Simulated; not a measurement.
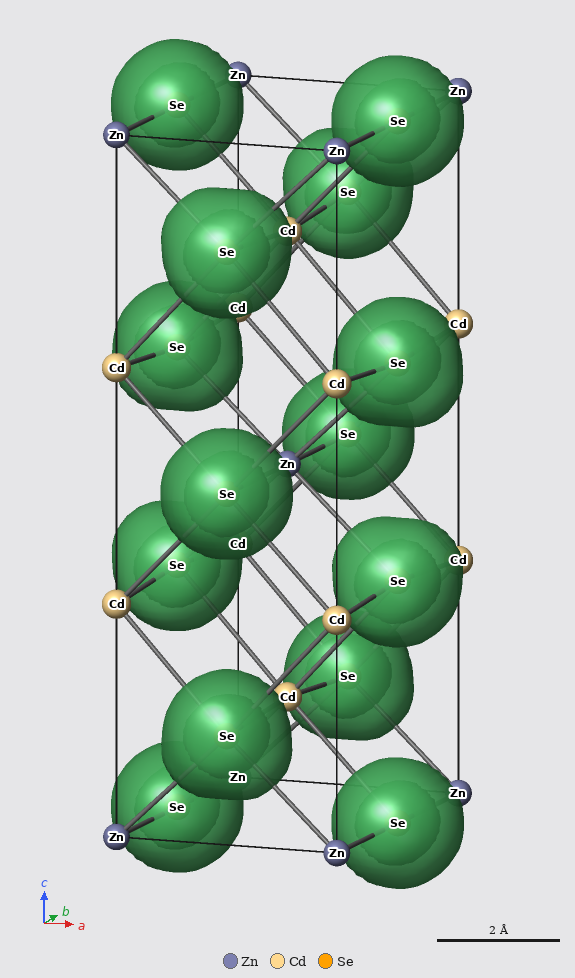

ZnCd2Se3. Isosurface of the electron localisation function at 0.75 (green), seen slightly off an axis. Only the valence region is drawn (cores and ρ < 0.01 e/Å³ removed). Sticks mark near contacts.

Space group Immm; a cell that goes back to a database of computed crystals (as listed there, or changed since), not necessarily the ambient phase; started from the NaPr2Se3-71 prototype, which need not be the ambient phase.

Level of theory: DFT, r2SCAN+rVV10, plane waves, PAW.

### Where are the electrons localised?

The ELF exceeds this value in six regions wrapped around Se (the valence shell of each), counted in one cell of 12 atoms. Any copies at cell faces, edges or corners count once. Along the contacts the grid gives the following. Zn–Se (2.67 Å): the ELF is about 0.55 at the midpoint. Cd–Se (2.78 Å): the ELF is about 0.35 at the midpoint and 0.15 at its lowest between the atoms.

Timing: the r2SCAN+rVV10 single point behind this (6 atoms in its input) took 2.1 min of wall time on 2 threads of Arm Neoverse V2, with a peak memory of 1.9 GiB. The host was shared, and the program was a development build.
